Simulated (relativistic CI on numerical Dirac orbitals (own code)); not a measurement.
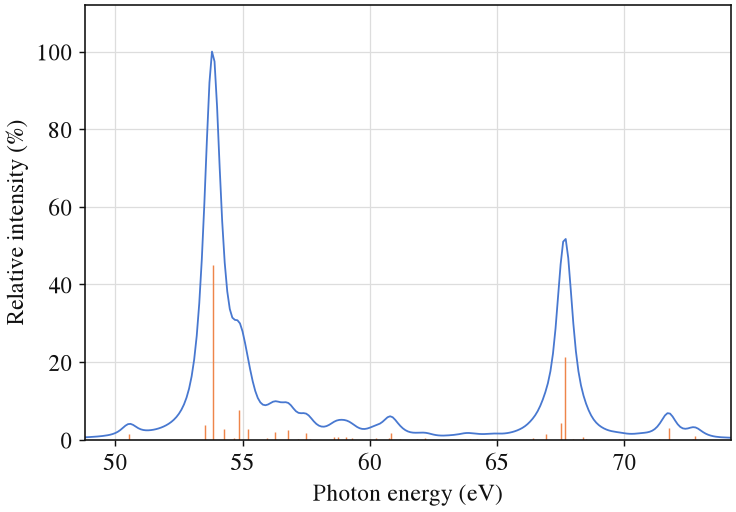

O₂,₃ X-ray absorption of Ir IV (Ir³⁺), [Xe] 4f¹⁴ 5d⁶, in a field of Oh symmetry with 10Dq = 42,300 cm⁻¹. Sticks are the strongest transitions, on a scale of their own. Multiplet model: relativistic Dirac–Coulomb–Breit theory, one configuration a step, Slater integrals scaled by 0.7, 80 K, Voigt broadening (Lorentzian 0.6 eV, Gaussian 0.3 eV full widths), computed with a radial Dirac CI code.

**Describe the spectrum.**

The main maxima lie at 53.8 eV (100), 56.3 eV (10) and 67.7 eV (52), heights in % of the largest; the centroid is at 58.8 eV. The ground state has S = 0.11.

Note: free-ion energies, so absolute edge positions are off by a few eV from solids; core and valence shell share one n, so the strongest features autoionise and are far broader and can lie several eV off in experiment.
